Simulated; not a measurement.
# Run report: C7H17Al, geometry relaxation (part 3 of 3)

Continued. System: C7H17Al. Method: RKS PBE0-D4/def2-TZVP. The geometry is a transition state displaced along its imaginary mode. The reaction was set up to form Al1–C5 and C2–C6 and to break Al1–C2 (atoms counted from 1 in the order of the input); sticks are drawn by distance alone.

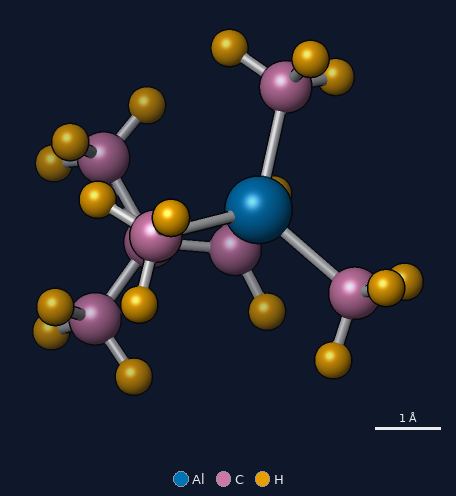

The geometry at step 20 of the log (ball-and-stick view, seen at a tilt).

**Trajectory as extended XYZ, continued**
```
25
Properties=species:S:1:pos:R:3:forces:R:3 step=15 energy=-14124.80847
Al   -0.1337   -1.1484   -0.4452    0.0007  -0.0301  -0.0156
C     1.1936   -1.4553    0.9847    0.0048   0.0091   0.0169
C     0.5647   -0.9704   -2.2826    0.0207   0.0336   0.0044
C    -1.9125   -1.9564   -0.1606   -0.0021   0.0167   0.0165
C    -1.1466    1.1540   -0.3432   -0.0013   0.0083   0.0107
C    -0.1009    1.5273    0.4139    0.0001   0.0033  -0.0072
C     1.1668    2.0419   -0.1860    0.0358  -0.0317  -0.0298
C    -0.1675    1.5199    1.9061   -0.0014  -0.0505   0.0074
H     1.5790   -2.4754    0.8554   -0.0060   0.0149  -0.0014
H     0.7697   -1.4135    1.9930    0.0095   0.0031  -0.0207
H     2.0676   -0.7964    0.9556   -0.0192  -0.0118   0.0033
H     0.9819   -1.9294   -2.6137   -0.0108   0.0070   0.0093
H     1.3773   -0.2394   -2.3626   -0.0259  -0.0257  -0.0044
H    -0.2047   -0.6947   -3.0112    0.0107  -0.0021   0.0084
H    -2.3150   -1.7335    0.8338    0.0010  -0.0075  -0.0190
H    -1.8391   -3.0485   -0.2290    0.0055   0.0059  -0.0032
H    -2.6551   -1.6410   -0.9001    0.0053  -0.0008   0.0041
H    -2.0879    0.8581    0.1083    0.0451   0.0091  -0.0243
H    -1.1190    1.2521   -1.4243   -0.0035  -0.0141   0.0456
H     1.1374    2.0344   -1.2774    0.0039   0.0049   0.0880
H     1.3422    3.0684    0.1553   -0.0048  -0.0345  -0.0182
H     2.0249    1.4473    0.1483   -0.0764   0.0467  -0.0242
H    -1.0783    1.0418    2.2723    0.0539   0.0322  -0.0190
H    -0.1434    2.5509    2.2753   -0.0014  -0.0105  -0.0032
H     0.6985    1.0063    2.3337   -0.0442   0.0246  -0.0242
25
Properties=species:S:1:pos:R:3:forces:R:3 step=16 energy=-14124.80919
Al   -0.1321   -1.1505   -0.4441    0.0041   0.0052  -0.0070
C     1.1964   -1.4492    0.9854   -0.0041  -0.0025   0.0024
C     0.5614   -0.9700   -2.2821    0.0170   0.0038  -0.0048
C    -1.9122   -1.9536   -0.1608    0.0017  -0.0046   0.0053
C    -1.1433    1.1506   -0.3438   -0.0233  -0.0216  -0.0129
C    -0.1006    1.5261    0.4141    0.0076  -0.0055   0.0046
C     1.1663    2.0409   -0.1834    0.0308   0.0033  -0.0219
C    -0.1687    1.5173    1.9049   -0.0031  -0.0100   0.0173
H     1.5873   -2.4670    0.8582    0.0002  -0.0004   0.0007
H     0.7724   -1.4070    1.9929    0.0001  -0.0008  -0.0004
H     2.0662   -0.7860    0.9551   -0.0024   0.0008  -0.0007
H     0.9582   -1.9358   -2.6190   -0.0059   0.0114   0.0016
H     1.3864   -0.2542   -2.3644   -0.0167  -0.0160   0.0016
H    -0.2070   -0.6782   -3.0053    0.0072  -0.0027   0.0045
H    -2.3160   -1.7366    0.8338    0.0019  -0.0023  -0.0063
H    -1.8397   -3.0453   -0.2362   -0.0022   0.0011  -0.0017
H    -2.6530   -1.6330   -0.8996    0.0021  -0.0009  -0.0001
H    -2.0822    0.8472    0.1051    0.0069   0.0176  -0.0051
H    -1.1137    1.2438   -1.4245   -0.0030   0.0007   0.0166
H     1.1414    2.0276   -1.2734    0.0020   0.0004   0.0370
H     1.3364    3.0696    0.1517    0.0037  -0.0150  -0.0076
H     2.0235    1.4519    0.1577   -0.0331   0.0224  -0.0110
H    -1.0816    1.0453    2.2701    0.0175   0.0104  -0.0075
H    -0.1388    2.5475    2.2754    0.0009  -0.0030   0.0015
H     0.6929    0.9986    2.3319   -0.0100   0.0083  -0.0059
25
Properties=species:S:1:pos:R:3:forces:R:3 step=18 energy=-14124.80997
Al   -0.1336   -1.1509   -0.4417    0.0018   0.0011  -0.0014
C     1.1817   -1.4532    0.9994   -0.0056   0.0057   0.0000
C     0.5738   -0.9642   -2.2737    0.0056   0.0060  -0.0053
C    -1.9133   -1.9629   -0.1831   -0.0011  -0.0041   0.0080
C    -1.1541    1.1447   -0.3227   -0.0132   0.0068  -0.0070
C    -0.1007    1.5278    0.4169    0.0007   0.0006   0.0067
C     1.1565    2.0414   -0.2022   -0.0023  -0.0058  -0.0051
C    -0.1462    1.5286    1.9088   -0.0042  -0.0012  -0.0013
H     1.5788   -2.4683    0.8707    0.0006  -0.0025   0.0018
H     0.7467   -1.4179    2.0026    0.0007  -0.0009  -0.0015
H     2.0485   -0.7855    0.9821   -0.0013  -0.0007  -0.0013
H     0.9555   -1.9348   -2.6144   -0.0037   0.0108  -0.0008
H     1.4107   -0.2620   -2.3478   -0.0100  -0.0114   0.0009
H    -0.1863   -0.6557   -2.9989    0.0114  -0.0049   0.0075
H    -2.3273   -1.7609    0.8106    0.0027  -0.0019  -0.0097
H    -1.8355   -3.0533   -0.2725   -0.0012   0.0044  -0.0014
H    -2.6485   -1.6358   -0.9247    0.0012  -0.0003   0.0015
H    -2.0867    0.8472    0.1422    0.0052  -0.0014   0.0003
H    -1.1426    1.2347   -1.4038    0.0014  -0.0051   0.0083
H     1.1143    2.0256   -1.2906    0.0015  -0.0012   0.0024
H     1.3336    3.0698    0.1280    0.0007   0.0019   0.0009
H     2.0171    1.4522    0.1265    0.0011   0.0021  -0.0024
H    -1.0515    1.0562    2.2906    0.0068   0.0031  -0.0022
H    -0.1144    2.5612    2.2721    0.0026  -0.0021   0.0000
H     0.7234    1.0157    2.3257   -0.0013   0.0006   0.0009
25
Properties=species:S:1:pos:R:3:forces:R:3 step=19 energy=-14124.81042
Al   -0.1353   -1.1464   -0.4331   -0.0103  -0.0194   0.0024
C     1.1526   -1.4555    1.0319    0.0018   0.0166   0.0078
C     0.6031   -0.9434   -2.2514    0.0089   0.0087  -0.0354
C    -1.9160   -1.9758   -0.2274   -0.0018  -0.0161   0.0229
C    -1.1816    1.1325   -0.2800    0.0111   0.0031  -0.0017
C    -0.1037    1.5261    0.4196   -0.0181  -0.0124   0.0022
C     1.1336    2.0314   -0.2464   -0.0232   0.0017  -0.0020
C    -0.0997    1.5448    1.9131   -0.0140  -0.0019  -0.0140
H     1.5623   -2.4658    0.9051   -0.0076   0.0017   0.0023
H     0.6946   -1.4295    2.0256    0.0091  -0.0043  -0.0138
H     2.0137   -0.7792    1.0392   -0.0134  -0.0125  -0.0040
H     0.9536   -1.9224   -2.6043   -0.0128   0.0359   0.0057
H     1.4658   -0.2703   -2.3062   -0.0352  -0.0291   0.0048
H    -0.1383   -0.5974   -2.9810    0.0379  -0.0170   0.0297
H    -2.3506   -1.8067    0.7646    0.0161  -0.0029  -0.0394
H    -1.8300   -3.0634   -0.3490    0.0022   0.0337   0.0028
H    -2.6390   -1.6311   -0.9734    0.0050  -0.0008   0.0111
H    -2.0972    0.8351    0.2196    0.0305   0.0111  -0.0104
H    -1.2079    1.2098   -1.3630    0.0064  -0.0028   0.0413
H     1.0526    2.0157   -1.3325   -0.0054  -0.0020   0.0060
H     1.3306    3.0579    0.0777   -0.0019   0.0120   0.0023
H     2.0020    1.4368    0.0499    0.0025  -0.0093   0.0047
H    -0.9898    1.0731    2.3311    0.0202   0.0120  -0.0131
H    -0.0609    2.5823    2.2620   -0.0002  -0.0070  -0.0047
H     0.7856    1.0414    2.3084   -0.0077   0.0011  -0.0075
25
Properties=species:S:1:pos:R:3:forces:R:3 step=20 energy=-14124.81075
Al   -0.1344   -1.1505   -0.4354   -0.0078  -0.0010   0.0064
C     1.1557   -1.4577    1.0276   -0.0013   0.0081   0.0012
C     0.6010   -0.9469   -2.2546    0.0024   0.0018  -0.0172
C    -1.9161   -1.9743   -0.2232    0.0024  -0.0129   0.0099
C    -1.1772    1.1306   -0.2832    0.0058   0.0142   0.0017
C    -0.1031    1.5262    0.4202   -0.0130   0.0028   0.0023
C     1.1346    2.0357   -0.2412   -0.0183  -0.0057   0.0029
C    -0.1047    1.5450    1.9133   -0.0070  -0.0013  -0.0146
H     1.5587   -2.4711    0.9041   -0.0028  -0.0003   0.0037
H     0.7018   -1.4248    2.0227    0.0049  -0.0030  -0.0083
H     2.0206   -0.7866    1.0281   -0.0080  -0.0065  -0.0035
H     0.9511   -1.9248   -2.6092   -0.0053   0.0181   0.0008
H     1.4631   -0.2741   -2.3087   -0.0159  -0.0141   0.0041
H    -0.1402   -0.5999   -2.9828    0.0196  -0.0090   0.0159
H    -2.3468   -1.8020    0.7692    0.0092  -0.0008  -0.0202
H    -1.8325   -3.0619   -0.3426   -0.0006   0.0161   0.0011
H    -2.6407   -1.6297   -0.9674    0.0033   0.0001   0.0057
H    -2.0944    0.8343    0.2129    0.0161  -0.0009  -0.0034
H    -1.1995    1.2092   -1.3655    0.0042  -0.0040   0.0182
H     1.0578    2.0171   -1.3274   -0.0020  -0.0014  -0.0013
H     1.3256    3.0640    0.0814   -0.0022   0.0065   0.0016
H     2.0038    1.4451    0.0605    0.0077  -0.0064   0.0019
H    -0.9965    1.0741    2.3275    0.0090   0.0046  -0.0049
H    -0.0663    2.5823    2.2625    0.0012  -0.0034  -0.0027
H     0.7786    1.0407    2.3113   -0.0019  -0.0014  -0.0013
25
Properties=species:S:1:pos:R:3:forces:R:3 step=21 energy=-14124.81100
Al   -0.1348   -1.1516   -0.4341   -0.0017  -0.0039   0.0014
C     1.1519   -1.4612    1.0307   -0.0031   0.0041  -0.0007
C     0.6061   -0.9450   -2.2506   -0.0008  -0.0009  -0.0079
C    -1.9159   -1.9770   -0.2296    0.0032  -0.0038  -0.0008
C    -1.1801    1.1284   -0.2764   -0.0011   0.0045  -0.0015
C    -0.1043    1.5281    0.4211    0.0022   0.0015   0.0054
C     1.1291    2.0382   -0.2469   -0.0097   0.0005   0.0045
C    -0.0988    1.5491    1.9135   -0.0015   0.0044  -0.0087
H     1.5476   -2.4781    0.9125   -0.0024   0.0005   0.0017
H     0.6985   -1.4204    2.0255    0.0022  -0.0018  -0.0008
H     2.0212   -0.7963    1.0273   -0.0017  -0.0008  -0.0015
H     0.9455   -1.9242   -2.6110   -0.0016   0.0075   0.0013
H     1.4757   -0.2822   -2.2980   -0.0031  -0.0034   0.0020
H    -0.1286   -0.5852   -2.9784    0.0068  -0.0023   0.0052
H    -2.3476   -1.8110    0.7629    0.0009   0.0007  -0.0021
H    -1.8317   -3.0633   -0.3561    0.0003   0.0045   0.0001
H    -2.6397   -1.6275   -0.9722    0.0006   0.0003   0.0018
H    -2.0935    0.8301    0.2245   -0.0007  -0.0029   0.0026
H    -1.2073    1.2043   -1.3582    0.0012  -0.0018  -0.0013
H     1.0476    2.0155   -1.3326    0.0004  -0.0006  -0.0051
H     1.3189    3.0682    0.0714   -0.0003   0.0012  -0.0002
H     2.0009    1.4504    0.0533    0.0066  -0.0031   0.0004
H    -0.9893    1.0808    2.3324   -0.0019  -0.0013   0.0019
H    -0.0565    2.5867    2.2611    0.0017  -0.0001   0.0001
H     0.7852    1.0434    2.3078    0.0034  -0.0031   0.0023
25
Properties=species:S:1:pos:R:3:forces:R:3 step=23 energy=-14124.81121
Al   -0.1359   -1.1540   -0.4299    0.0001  -0.0015  -0.0016
C     1.1347   -1.4684    1.0471   -0.0009  -0.0024  -0.0010
C     0.6251   -0.9343   -2.2366    0.0012   0.0020  -0.0083
C    -1.9169   -1.9854   -0.2550    0.0000   0.0008  -0.0036
C    -1.1936    1.1184   -0.2505    0.0056   0.0017   0.0036
C    -0.1070    1.5293    0.4234    0.0013  -0.0016  -0.0014
C     1.1113    2.0398   -0.2718   -0.0047  -0.0003   0.0025
C    -0.0725    1.5609    1.9150    0.0001   0.0017  -0.0036
H     1.5208   -2.4902    0.9398   -0.0009   0.0024  -0.0005
H     0.6752   -1.4157    2.0385    0.0003   0.0007   0.0008
H     2.0104   -0.8119    1.0441    0.0012   0.0012   0.0013
H     0.9372   -1.9168   -2.6126   -0.0007   0.0065   0.0023
H     1.5152   -0.2981   -2.2638   -0.0065  -0.0052  -0.0009
H    -0.0910   -0.5391   -2.9646    0.0068  -0.0025   0.0072
H    -2.3564   -1.8395    0.7369   -0.0020  -0.0002   0.0023
H    -1.8295   -3.0687   -0.4027    0.0004   0.0008   0.0009
H    -2.6355   -1.6225   -0.9962    0.0000  -0.0004   0.0012
H    -2.0950    0.8174    0.2702   -0.0010   0.0001  -0.0005
H    -1.2421    1.1866   -1.3321   -0.0008  -0.0009  -0.0013
H     1.0091    2.0092   -1.3557    0.0020   0.0000   0.0025
H     1.3035    3.0726    0.0363   -0.0007  -0.0022  -0.0010
H     1.9911    1.4568    0.0155   -0.0011   0.0013  -0.0018
H    -0.9560    1.0981    2.3545    0.0004  -0.0005   0.0010
H    -0.0199    2.6007    2.2545    0.0000  -0.0005  -0.0004
H     0.8176    1.0550    2.2955   -0.0002  -0.0012   0.0004
25
Properties=species:S:1:pos:R:3:forces:R:3 step=24 energy=-14124.81121
Al   -0.1361   -1.1541   -0.4300    0.0007   0.0006  -0.0005
C     1.1342   -1.4677    1.0474   -0.0002  -0.0026  -0.0004
C     0.6255   -0.9339   -2.2364    0.0004  -0.0002  -0.0031
C    -1.9173   -1.9853   -0.2551    0.0001   0.0005  -0.0019
C    -1.1937    1.1180   -0.2504    0.0026  -0.0018   0.0014
C    -0.1069    1.5288    0.4232    0.0013  -0.0003  -0.0005
C     1.1110    2.0396   -0.2722   -0.0019  -0.0005   0.0013
C    -0.0719    1.5602    1.9148    0.0002   0.0015  -0.0010
H     1.5208   -2.4893    0.9403    0.0000   0.0012  -0.0002
H     0.6745   -1.4151    2.0387    0.0000   0.0004   0.0004
H     2.0096   -0.8108    1.0447    0.0004   0.0004   0.0007
H     0.9370   -1.9162   -2.6131   -0.0002   0.0021   0.0008
H     1.5160   -0.2985   -2.2629   -0.0020  -0.0016  -0.0001
H    -0.0900   -0.5376   -2.9641    0.0018  -0.0006   0.0022
H    -2.3568   -1.8391    0.7368   -0.0008  -0.0001   0.0011
H    -1.8297   -3.0686   -0.4024    0.0000  -0.0002   0.0005
H    -2.6358   -1.6227   -0.9965   -0.0001  -0.0002   0.0004
H    -2.0948    0.8166    0.2705   -0.0009   0.0010  -0.0007
H    -1.2423    1.1857   -1.3320   -0.0013   0.0007  -0.0004
H     1.0088    2.0089   -1.3560    0.0010   0.0000   0.0010
H     1.3028    3.0725    0.0357   -0.0003  -0.0008  -0.0005
H     1.9912    1.4571    0.0149   -0.0007   0.0009  -0.0009
H    -0.9554    1.0977    2.3546    0.0003  -0.0003   0.0005
H    -0.0186    2.5999    2.2544    0.0000  -0.0002   0.0000
H     0.8181    1.0537    2.2949   -0.0006  -0.0003  -0.0001
```

Run time: the PBE0-D4/def2-TZVP run behind this (25 atoms in its input) took 93 s on one NVIDIA H100 GPU, with 5 threads of AMD EPYC 7R13. The command was `dft run in.yaml --threads 5 --pin off --events-out ev --progress --plain --max-ram 66560MiB --backend cuda --devices 0, --max-vram 37GiB`. The host and GPU were shared, and the program was a development build.
